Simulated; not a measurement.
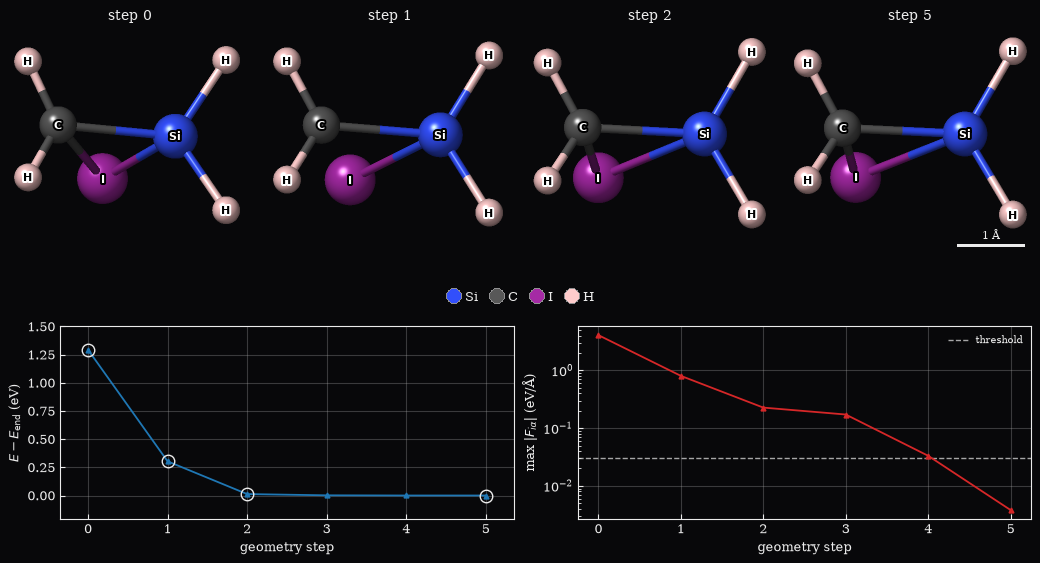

Frames of a relaxation of CH₄ISi (charge +1), marked on the history of the run. A ball-and-stick model, seen at a tilt.

Computed with an electronic-structure code, RKS PBE-D4/def2-SVP. Settings: force threshold 0.03 eV/Å; at most 250 steps.

What happens along the run?

The atom that moves furthest after the best rigid fit is the I atom (0.41 Å). By element the largest moves are I 0.41 Å, H 0.18 Å, Si 0.18 Å, C 0.16 Å. Among the contacts that change: I–Si 2.215 → 2.570 Å, C–I 2.528 → 2.254 Å, H–Si 1.420 → 1.488 Å, C–H 1.060 → 1.106 Å. Among the angles between lasting bonds that change: Si–C–I 58.5° → 76.7°, C–Si–I 76.6° → 58.6°, H–Si–H 114.8° → 121.9°. The energy falls by 1.294 eV in 5 geometry steps. Largest force component: 4.1 eV/Å at the start, 0.0038 eV/Å at the end. Cost: 9 s on 2 threads of Intel Xeon Platinum 8175M @ 2.50GHz (shared host). From step 0 to 1: the I atom moves most (0.20 Å), energy −0.990 eV. From step 1 to 2: the I atom moves most (0.20 Å), energy −0.291 eV. From step 2 to 5: the I atom moves most (0.04 Å), energy −0.013 eV.

```tsv
step	E − E(0), eV	largest force component, eV/Å
0	0.0000	4.0879
1	-0.9905	0.8054
2	-1.2811	0.2270
3	-1.2922	0.1723
4	-1.2938	0.0332
5	-1.2939	0.0038
```
